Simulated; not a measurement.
# 1T-MgBr2 monolayer in a perpendicular field, part 2 of 4

Wanted: the out-of-plane response of the 1T-MgBr2 monolayer. A positive field points along +c.

Plane-wave DFT, PBEsol-D3(BJ), built-in PAW (set soft_1); PAW set soft_1 (the session's first sound run).

So far. Step 2 (Relaxation): The lattice constant a goes from 3.880 to 3.774 Å.

## (3) Single point, field 0

A sawtooth potential applies the field, turning back in the middle of the vacuum. With the dipole correction the typed value is the field outside the slab. The induced dipole is small, so the SCF threshold is tight.

The cell differs from the one that the last finished run ended in (c 35.976 → 21.028 Å).

input.yaml reads:

```yaml
crystal:
  lattice:
    - [3.7735081321, 0.0, 0.0]
    - [-1.8867540661, 3.2679539038, 0.0]
    - [0.0, 0.0, 21.0284470447]
  atoms:
    - { symbol: Br, position: [0.6666666667, 0.3333333333, 0.427991662] }
    - { symbol: Mg, position: [0.0, 0.0, 0.5] }
    - { symbol: Br, position: [0.3333333333, 0.6666666667, 0.572008338] }
kpoints:
  mp_grid: { grid: [12, 12, 1] }
  band_path:
    path: [[0, 0, 0], [0.5, 0, 0], [0.33333333, 0.33333333, 0], [0, 0, 0]]
    npoints: 16
hamiltonian:
  xc: pbesol
  dispersion: d3bj
  pseudopotentials: { kind: paw, paw: { folder: soft_1 }, xc_functional: pbe }
scf:
  occupations: { method: fermi_dirac, width: 0.02585 }
  convergence: { dr2_threshold: 1.0e-10 }
efield:
  axis: 3
  dipole_correction: true
  ramp_position: 0.97
  ramp_width: 0.06
  amplitude: 0
output:
  dos: { projected: true, e_range: [-6, 5] }
  bader: true
  write_potential: true
  write_density: true
  volumetric_format: npy
  elf: true
```

Started as:

```
$ dft run input.yaml --threads 4 --pin off --max-ram 6144MiB --backend cpu --events-out ev --progress --plain --runs-dir out
```

Numbers of over 12 decimals in the logs are rounded to 6 here.

The program printed:

```text
[...]
Crystal: 3 atoms, lattice volume = 259.315 Å³
Basis set: ecut = 420 eV, 5099 PW (Γ)
Bands: 16, of which v1, the nominal top of the filled ones, is band 12 counted from 1 (11 counted from 0)
Symmetry: 6 space group operations
k-points: 19 of 144 (time reversal used)
[...]
SCF iter   1: F=—  HF=-7390.204570 eV  |F-HF|=—  |Δ(HF+E_count)|=         —  Δρ=1.25e-2  dr2=6.75e-1  ethr=2.92e-3  p=0.000 e·Å  D=1.15e-14 V/Å  ΔV_dip=-0.00 eV  dr2_dipole=2.35e-11  V_vac-E_F(+/−)=5.31/5.31 eV  ⟨swp⟩=1.0  Hψ=2644  notcnv=0
efield: sawtooth ramp at fractional position 0.9700 (set: `efield.ramp_position`, or a place that a band, a saddle search or an elastic batch's reference lends), width 0.0600; the density the first Hamiltonian is built on has a dipole p = 0.000 e·Å; the dipole correction subtracts the counter field D = 1.15e-14 V/Å, which shifts the + side's vacuum level by -0.00 eV against the − side's; the planar-averaged density in the ramp window peaks in size at 3.6e-6 e/Å³
[...]
SCF iter   2: F=—  HF=-7389.993985 eV  |F-HF|=—  |Δ(HF+E_count)|=   2.11e-1  Δρ=5.07e-3  dr2=5.96e-2  ethr=2.81e-3  p=0.000 e·Å  D=2.86e-6 V/Å  ΔV_dip=-0.00 eV  dr2_dipole=8.62e-11  V_vac-E_F(+/−)=4.99/4.99 eV  ⟨swp⟩=2.2  Hψ=496  notcnv=0
[...]
SCF iter  10: F=-7389.988560 eV  HF=-7389.988560 eV  |F-HF|=7.28e-12  |Δ(HF+E_count)|=  1.84e-10  Δρ=6.91e-8  dr2=1.21e-11  ethr=1.00e-12  p=-0.000 e·Å  D=-2.73e-7 V/Å  ΔV_dip=0.00 eV  dr2_dipole=2.17e-17  V_vac-E_F(+/−)=4.82/4.82 eV  ⟨swp⟩=4.5  Hψ=1055  notcnv=0
SCF 1 converged in 10 iterations: F = -7389.988560 eV  dr2 = 1.21e-11
[...]
NSCF: frozen V_eff on 49 k-points
efield: sawtooth ramp at fractional position 0.9700 (kept from the solve that this one continues, or follows in the run), width 0.0600; the density the first Hamiltonian is built on has a dipole p = -0.000 e·Å; the dipole correction subtracts the counter field D = -2.73e-7 V/Å, which shifts the + side's vacuum level by +0.00 eV against the − side's; the planar-averaged density in the ramp window peaks in size at 3.6e-6 e/Å³
[...]
SCF converged after 10 iterations
Free energy (F): -7389.988560 eV
[...]
Internal energy: -7389.988560 eV  (E = F + TS)
E sigma→0 (E₀):  -7389.988560 eV
Fermi energy:    -1.808625 eV
Dipole field:    D = -0.000000 V/Å  (p = -0.000000 e·Å, saw-weighted, corrected)
Work function:   Φ+ = 4.8220 eV   Φ− = 4.8220 eV
Levels:          The Fermi level and band energies are counted from a zero that moves with the ramp; work functions are not
[...]
--- Band table (eV; the first three rows and the last of 19) ---
  k-point 0: bands = [... 8 lower, -4.5878, -4.5878, -4.2607, -4.2607, 0.6054, 1.7134, 2.7889, 2.8423]
  k-point 1: bands = [... 8 lower, -4.7101, -4.6610, -4.5046, -4.2863, 0.8943, 2.0198, 2.8640, 2.9298]
  k-point 2: bands = [... 8 lower, -5.0625, -4.8383, -4.7417, -4.3684, 1.5048, 2.5434, 3.0419, 3.1937]
  k-point 18: bands = [... 8 lower, -6.7864, -6.1701, -5.0269, -5.0269, 2.1342, 3.7220, 3.7220, 5.3718]
--- Bader charges: 3 sites ---
  site symbol  charge [e]  shift [e]
     0     Br     -0.8322     0.0020
     1     Mg      1.6644     0.0040
     2     Br     -0.8322     0.0020
  estimated error of the sums over rays = 2.5e-4 e
```

Wall time 9.7 s (4 threads of Intel Xeon Platinum 8488C (Sapphire Rapids), shared host); peak memory 0.53 GiB.

The column dr2 measures how far the density is from self-consistency, as an energy; F and HF (Harris–Foulkes) agree once it is small.

Numbers from this step:

* dipole along the normal: -3.99e-7 e·Å
* gap along the path: 4.866 eV
* smallest direct gap along the path: 4.866 eV
* ionisation energy, upper face: 7.274 eV
* electron affinity, upper face: 2.408 eV
* gap, the smaller of path and mesh: 4.866 eV

Running mean over a fixed 2.8 Å (it still follows the layers) of the planar mean; the ramp of the sawtooth is left out. Table of electron's electrostatic potential energy less the Fermi level by z:

| z (Å) | electron's electrostatic potential energy less the Fermi level (eV) |
| --- | --- |
| 3 | 4.82 |
| 4 | 4.82 |
| 5 | 4.82 |
| 6 | 4.79 |
| 7 | 4.09 |
| 8 | -0.0998 |
| 9 | -3.75 |
| 10 | -6.42 |
| 11 | -6.40 |
| 12 | -3.88 |
| 13 | -0.224 |
| 14 | 4.02 |
| 15 | 4.79 |
| 16 | 4.82 |
| 17 | 4.82 |
| 18 | 4.82 |

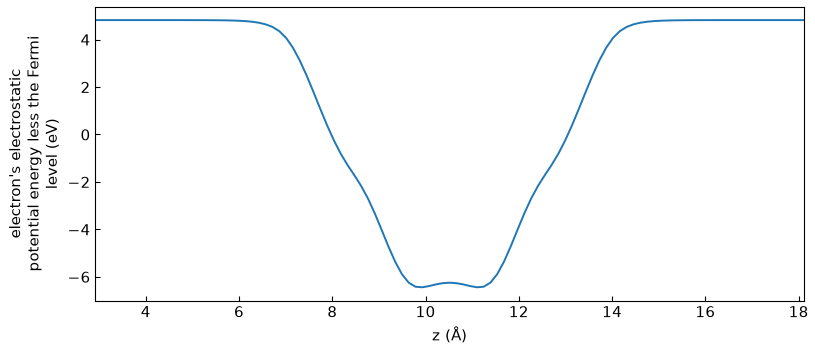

Electron's electrostatic potential energy less the Fermi level, plotted against z.

The density of states has structure finer than the step of the table below, so its rows give means over 0.5 eV, whole bins alone (the curve runs from -6 to 4.34 eV). Peaks (eV: height): -5.61: 6.20, -5.37: 13.3, -5.09: 5.53, -3.85: 5.60, -3.33: 7.73, -2.94: 14.0, 3.90: 6.12.

Density of states against energy, zero at the Fermi level of the run, which the smearing sets inside the gap; means over each step:

| energy (eV) | density of states (states/eV a cell) |
| --- | --- |
| -5.5 | 4.00 |
| -5.0 | 2.15 |
| -4.5 | 1.41 |
| -4.0 | 3.61 |
| -3.5 | 3.79 |
| -3.0 | 7.27 |
| -2.5 | 1.09 |
| -2.0 | 0 |
| -1.5 | 0 |
| -1.0 | 0 |
| -0.5 | 0 |
| 0.0 | 0 |
| 0.5 | 0 |
| 1.0 | 0 |
| 1.5 | 0 |
| 2.0 | 0 |
| 2.5 | 0.0994 |
| 3.0 | 0.614 |
| 3.5 | 1.80 |
| 4.0 | 2.10 |

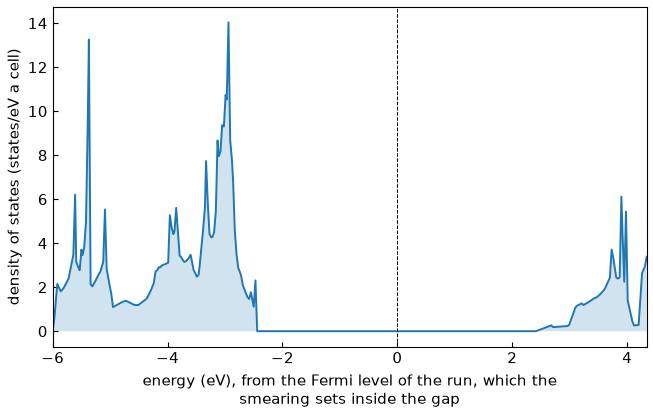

Density of states against energy.

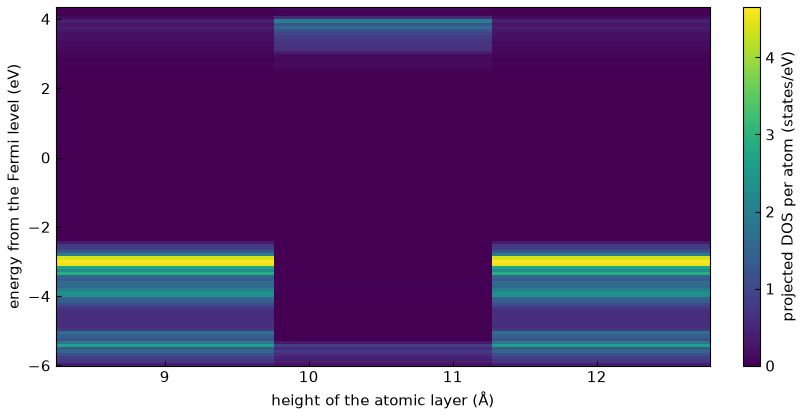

Projected DOS per atom over height of the atomic layer and energy from the Fermi level. Layers: Br Mg Br from below.

Electronic bands along the path, in eV, zero at the Fermi level of the run, which the smearing sets inside the gap:

| point | band 9 | band 10 | band 11 | band 12 | band 13 | band 14 | band 15 | band 16 |
| --- | --- | --- | --- | --- | --- | --- | --- | --- |
| Γ | -2.78 | -2.78 | -2.45 | -2.45 | 2.41 | 3.52 | 4.60 | 4.65 |
| M | -3.80 | -3.60 | -3.17 | -2.93 | 2.98 | 4.22 | 4.65 | 6.06 |
| K | -4.98 | -4.36 | -3.22 | -3.22 | 3.94 | 5.53 | 5.53 | 7.18 |
| Γ | -2.78 | -2.78 | -2.45 | -2.45 | 2.41 | 3.52 | 4.60 | 4.65 |

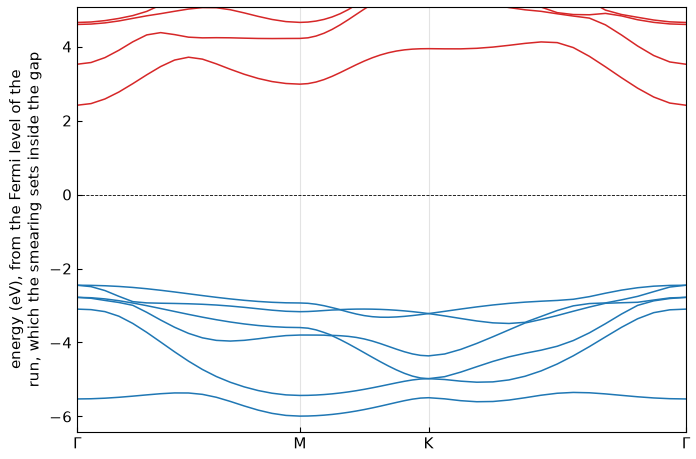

Electronic bands along the path; lines of filled and empty bands in two colours.

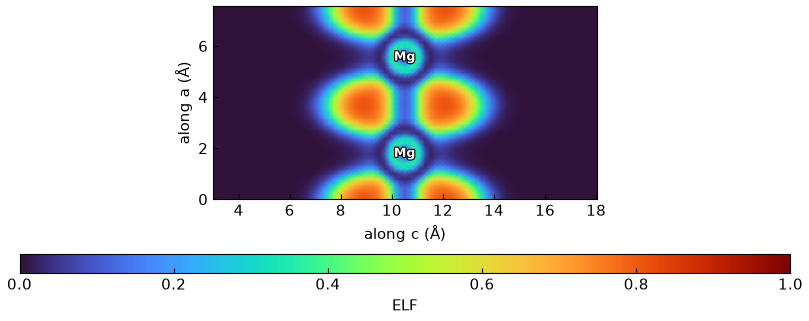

ELF in the ca plane at fractional y = 0.000, with atoms of Mg within 0.2 Å of it. It is the smooth field of the valence electrons, not physical close to the nuclei. The map starts off the cell's origin, so that atoms lie inside it. The far vacuum is left out of the map.

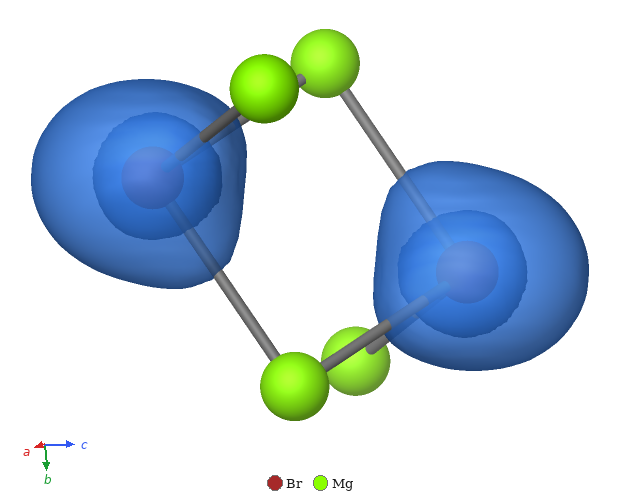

Surface of ELF = 0.83.

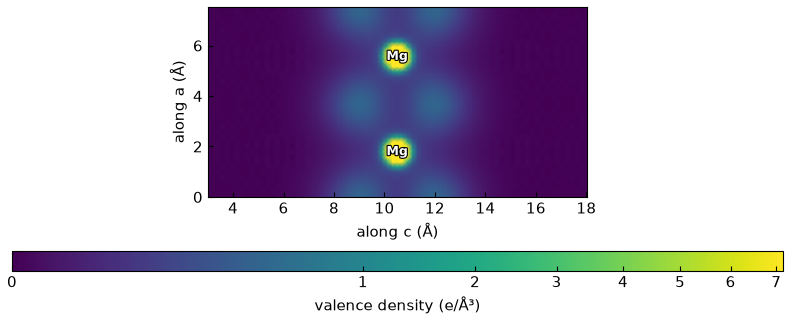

Valence density in the ca plane at fractional y = 0.000, with atoms of Mg within 0.2 Å of it. It is the smooth field of the valence electrons, not physical close to the nuclei. The map starts off the cell's origin, so that atoms lie inside it. The colour scale is stretched toward low values. The far vacuum is left out of the map.

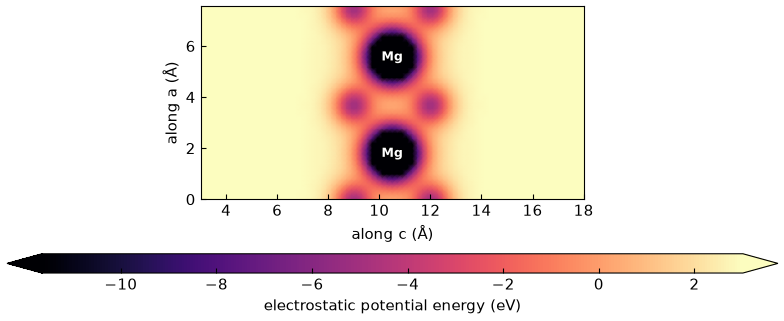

Electrostatic potential energy in the ca plane at fractional y = 0.000, with atoms of Mg within 0.2 Å of it. With pseudopotentials it is smooth inside the atoms' cores, unlike the true potential. The map starts off the cell's origin, so that atoms lie inside it. The far vacuum is left out of the map.

The gap is 4.87 eV, with the valence edge 7.27 eV and the conduction edge 2.41 eV under the upper vacuum level.

## (4) Single point, field 0.1 V/Å

Changes to input.yaml since step 3:

```diff
@@ -24,8 +24,6 @@
   dipole_correction: true
-  ramp_position: 0.97
-  ramp_width: 0.06
-  amplitude: 0
+  ramp_position: 0.9477
+  ramp_width: 0.1046
+  amplitude: 0.1
 output:
-  dos: { projected: true, e_range: [-6, 5] }
-  bader: true
   write_potential: true
@@ -33,2 +31 @@
   volumetric_format: npy
-  elf: true
```

The program printed:

```text
[...]
Crystal: 3 atoms, lattice volume = 259.315 Å³
Basis set: ecut = 420 eV, 5099 PW (Γ)
Bands: 16, of which v1, the nominal top of the filled ones, is band 12 counted from 1 (11 counted from 0)
Symmetry: 6 space group operations
k-points: 19 of 144 (time reversal used)
[...]
--- Band table (eV; the first three rows and the last of 19) ---
  k-point 0: bands = [... 8 lower, -4.5911, -4.5911, -4.2583, -4.2583, 0.6016, 1.7131, 2.5086, 3.0551]
  k-point 1: bands = [... 8 lower, -4.7119, -4.6638, -4.5023, -4.2842, 0.8899, 2.0179, 2.6025, 3.1263]
  k-point 2: bands = [... 8 lower, -5.0611, -4.8407, -4.7418, -4.3668, 1.4988, 2.5240, 2.8846, 3.3069]
  k-point 18: bands = [... 8 lower, -6.7721, -6.1697, -5.0445, -5.0093, 2.1335, 3.7103, 3.7309, 5.3602]
[key lines of the parts left out:]
SCF converged after 10 iterations
Free energy (F): -7389.990067 eV
Fermi energy:    -1.809382 eV
Dipole field:    D = 0.021041 V/Å  (p = 0.030153 e·Å, saw-weighted, corrected)
```

It took 3.5 s on 4 threads; peak memory 0.46 GiB; 12 s of CPU time.

The dipole is 0.0302 e·Å, and the gap 4.860 eV.

## (5) Atoms held, field -0.1 V/Å

Changes to input.yaml since step 4:

```diff
@@ -26,3 +26,3 @@
   ramp_width: 0.1046
-  amplitude: 0.1
+  amplitude: -0.1
 output:
```

The program printed:

```text
[...]
Crystal: 3 atoms, lattice volume = 259.315 Å³
Basis set: ecut = 420 eV, 5099 PW (Γ)
Bands: 16, of which v1, the nominal top of the filled ones, is band 12 counted from 1 (11 counted from 0)
Symmetry: 6 space group operations
k-points: 19 of 144 (time reversal used)
[...]
--- Band table (eV; the first three rows and the last of 19) ---
  k-point 0: bands = [... 8 lower, -4.5910, -4.5910, -4.2583, -4.2583, 0.6016, 1.7131, 2.5086, 3.0551]
  k-point 1: bands = [... 8 lower, -4.7119, -4.6638, -4.5023, -4.2842, 0.8899, 2.0179, 2.6025, 3.1262]
  k-point 2: bands = [... 8 lower, -5.0611, -4.8407, -4.7418, -4.3668, 1.4988, 2.5240, 2.8846, 3.3069]
  k-point 18: bands = [... 8 lower, -6.7721, -6.1697, -5.0445, -5.0093, 2.1335, 3.7103, 3.7309, 5.3602]
[key lines of the parts left out:]
SCF converged after 10 iterations
Free energy (F): -7389.990067 eV
Fermi energy:    -1.809381 eV
Dipole field:    D = -0.021041 V/Å  (p = -0.030153 e·Å, saw-weighted, corrected)
```

It took 3.4 s on 4 threads; peak memory 0.49 GiB; 12 s of CPU time.

The dipole is -0.0302 e·Å, and the gap 4.860 eV.

## (6) Atoms held, field 0.2 V/Å

Changes to input.yaml since step 5:

```diff
@@ -26,3 +26,3 @@
   ramp_width: 0.1046
-  amplitude: -0.1
+  amplitude: 0.2
 output:
```

The program printed:

```text
[...]
Crystal: 3 atoms, lattice volume = 259.315 Å³
Basis set: ecut = 420 eV, 5099 PW (Γ)
Bands: 16, of which v1, the nominal top of the filled ones, is band 12 counted from 1 (11 counted from 0)
Symmetry: 6 space group operations
k-points: 19 of 144 (time reversal used)
[...]
--- Band table (eV; the first three rows and the last of 19) ---
  k-point 0: bands = [... 8 lower, -4.6004, -4.6004, -4.2512, -4.2512, 0.5899, 1.7104, 2.1565, 3.0232]
  k-point 1: bands = [... 8 lower, -4.7170, -4.6722, -4.4954, -4.2781, 0.8760, 2.0042, 2.2706, 3.0959]
  k-point 2: bands = [... 8 lower, -5.0568, -4.8476, -4.7419, -4.3622, 1.4791, 2.4109, 2.6927, 3.2862]
  k-point 18: bands = [... 8 lower, -6.7596, -6.1684, -5.0619, -4.9917, 2.1314, 3.6957, 3.7368, 5.3262]
[key lines of the parts left out:]
SCF converged after 10 iterations
Free energy (F): -7389.994591 eV
Fermi energy:    -1.811962 eV
Dipole field:    D = 0.042085 V/Å  (p = 0.060310 e·Å, saw-weighted, corrected)
```

Wall time 4.2 s (4 threads); peak memory 0.49 GiB; 15 s of CPU time.

The dipole is 0.0603 e·Å, and the gap 4.841 eV.

## (7) Atoms held, field -0.2 V/Å

Changes to input.yaml since step 6:

```diff
@@ -26,3 +26,3 @@
   ramp_width: 0.1046
-  amplitude: 0.2
+  amplitude: -0.2
 output:
```

The program printed:

```text
[...]
Crystal: 3 atoms, lattice volume = 259.315 Å³
Basis set: ecut = 420 eV, 5099 PW (Γ)
Bands: 16, of which v1, the nominal top of the filled ones, is band 12 counted from 1 (11 counted from 0)
Symmetry: 6 space group operations
k-points: 19 of 144 (time reversal used)
[...]
--- Band table (eV; the first three rows and the last of 19) ---
  k-point 0: bands = [... 8 lower, -4.6004, -4.6004, -4.2512, -4.2512, 0.5899, 1.7104, 2.1565, 3.0232]
  k-point 1: bands = [... 8 lower, -4.7171, -4.6722, -4.4954, -4.2781, 0.8759, 2.0042, 2.2706, 3.0959]
  k-point 2: bands = [... 8 lower, -5.0568, -4.8476, -4.7419, -4.3622, 1.4791, 2.4109, 2.6927, 3.2862]
  k-point 18: bands = [... 8 lower, -6.7596, -6.1684, -5.0619, -4.9917, 2.1314, 3.6957, 3.7368, 5.3262]
[key lines of the parts left out:]
SCF converged after 11 iterations
Free energy (F): -7389.994591 eV
Fermi energy:    -1.811962 eV
Dipole field:    D = -0.042087 V/Å  (p = -0.060313 e·Å, saw-weighted, corrected)
```

Wall time 4.1 s (4 threads); peak memory 0.49 GiB; 14 s of CPU time.

The dipole is -0.0603 e·Å, and the gap 4.841 eV.

## (8) Atoms held, field 0.35 V/Å

Changes to input.yaml since step 7:

```diff
@@ -24,6 +24,8 @@
   dipole_correction: true
-  ramp_position: 0.9477
-  ramp_width: 0.1046
-  amplitude: -0.2
+  ramp_position: 0.9198
+  ramp_width: 0.1603
+  amplitude: 0.35
 output:
+  dos: { projected: true, e_range: [-6, 5] }
+  bader: true
   write_potential: true
@@ -31 +33,2 @@
   volumetric_format: npy
+  elf: true
```

The program printed:

```text
[...]
Crystal: 3 atoms, lattice volume = 259.315 Å³
Basis set: ecut = 420 eV, 5099 PW (Γ)
Bands: 16, of which v1, the nominal top of the filled ones, is band 12 counted from 1 (11 counted from 0)
Symmetry: 6 space group operations
k-points: 19 of 144 (time reversal used)
[...]
k-point 2: bands = [... 8 lower, -5.0452, -4.8658, -4.7420, -4.3497, 1.4062, 2.0017, 2.5967, 3.0253]
  k-point 18: bands = [... 8 lower, -6.7436, -6.1648, -5.0875, -4.9652, 2.1257, 3.6682, 3.7402, 5.2356]
--- Bader charges: 3 sites ---
  site symbol  charge [e]  shift [e]
     0     Br     -0.8410     0.0020
     1     Mg      1.6643     0.0040
     2     Br     -0.8233     0.0021
  estimated error of the sums over rays = 2.5e-4 e
[key lines of the parts left out:]
SCF converged after 11 iterations
Free energy (F): -7390.007032 eV
Fermi energy:    -1.821555 eV
Dipole field:    D = 0.073675 V/Å  (p = 0.105581 e·Å, saw-weighted, corrected)
```

The job ended after 8.5 s (4 threads; peak memory 0.49 GiB; 31 s of CPU time).

The dipole is 0.106 e·Å, and the gap 4.787 eV.

(Part 2 of 4 ends here.)

[Logs are printed without paths, hosts, clocks, repeated set-up lines and the standing remarks that a program may print on its own settings, such as how far it seeks lower states.]

[Hosts, paths, dates, database ids (printed as entryN), source tags and the programs' standing remarks are cut or masked in the printed files.]

[Maps of the electrostatic potential energy from the program leave out the sawtooth potential of an applied field or a dipole correction, so their vacuum need not be flat; planar profiles and work functions include it.]
